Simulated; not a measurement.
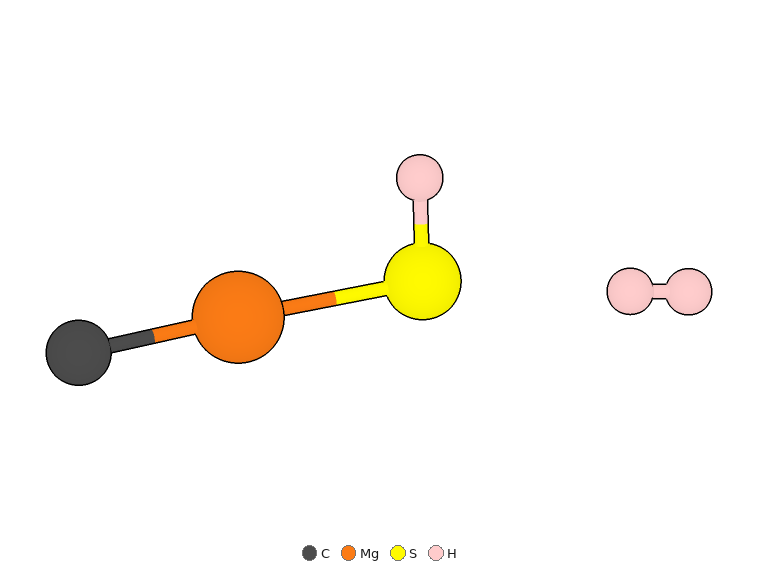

Every bond is drawn as one stick, whatever its order.

Charge −1, singlet. The computed structure is the end point of a PBE-D4/def2-SVPD optimisation. No frequency run is at hand to confirm it as a minimum.

Description:

The species is CH3MgS(-). Judged by distances it falls into 2 fragments: CHMgS, H2. All atoms lie on one plane. Coordination: 1 Mg linear; 1 S bent.

Time and hardware: the run behind this (6 atoms in its input) needed 86 s on 2 threads of Arm Neoverse V2. The host was shared, so the time is rough. The program was a development build.
